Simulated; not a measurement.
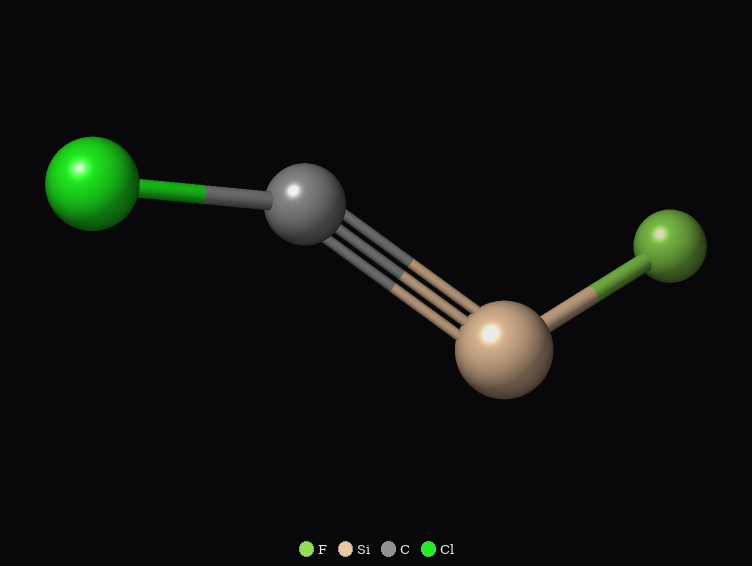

The geometry was computed by an optimisation with PBE0-D4/def2-TZVP. No frequency run is at hand to confirm it as a minimum. Properties computed with RKS PBE0-D4/def2-TZVPP.

Give the LUMO energy (Kohn–Sham orbital) at this level.

Answer. −3.88 eV.

Give the HOMO energy (Kohn–Sham orbital) at this level.

Answer. −6.48 eV.

The PBE0-D4/def2-TZVPP run behind this (4 atoms in its input) needed 1.4 s of wall time on 2 threads of Arm Neoverse V2. The host was shared, and the program was a development build.
